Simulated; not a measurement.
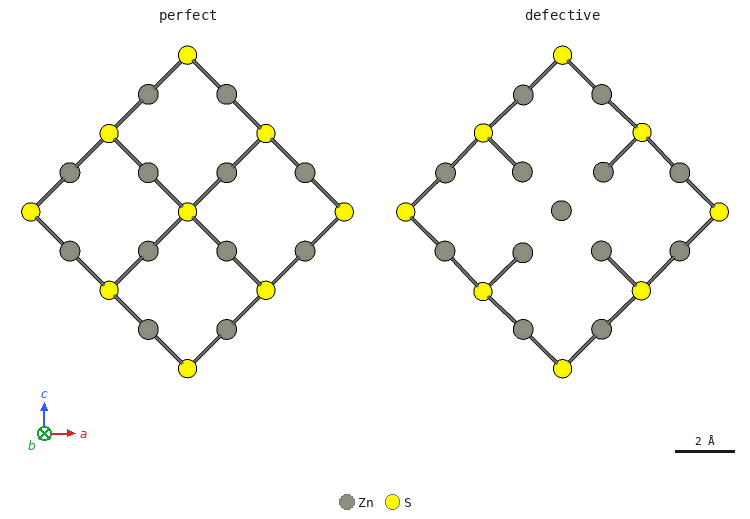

Left: perfect ZnS. Right: the same region with one point defect, after relaxing the atoms in a supercell of 64 sites. The picture is a ball-and-stick view of the atoms within 5.4 Å of one point, in a slice 3.4 Å thick across the line of sight, seen along the b axis.

Level of theory: DFT, PBEsol, PAW, plane waves. (plane-wave cutoff 420 eV; k-point mesh 1 × 1 × 1; mesh shifted by (0.25, 0.25, 0.25); collinear spin) Fermi-Dirac smearing of 0.01 eV. A uniform background neutralises the charged cell. The axes drawn are those of the host's conventional cell.

What kind of defect was made?

Answer. A sulfur atom is replaced by zinc.

The charge state of the cell is −1.

How does the lattice respond?

Answer. In the host the S atom has 4 Zn at 2.32 Å; the Zn atom ends with 4 Zn at 2.36 to 2.37 Å. Of the host's atoms, a zinc atom moves furthest from its site, by 0.08 Å. The Zn atom itself moves 0.06 Å from where it was put. The cell's net moment is 3.00 μB.

Limits of the set-up: the cell is charged, on a uniform background, and energies carry no finite-size correction.

Cost: the PBEsol relaxation behind this (64 atoms in its input) took 6.2 s of wall time on one NVIDIA H100 GPU, with 4 threads of AMD EPYC 7R13. The machine was shared, so the time is rough. The program was a development build.
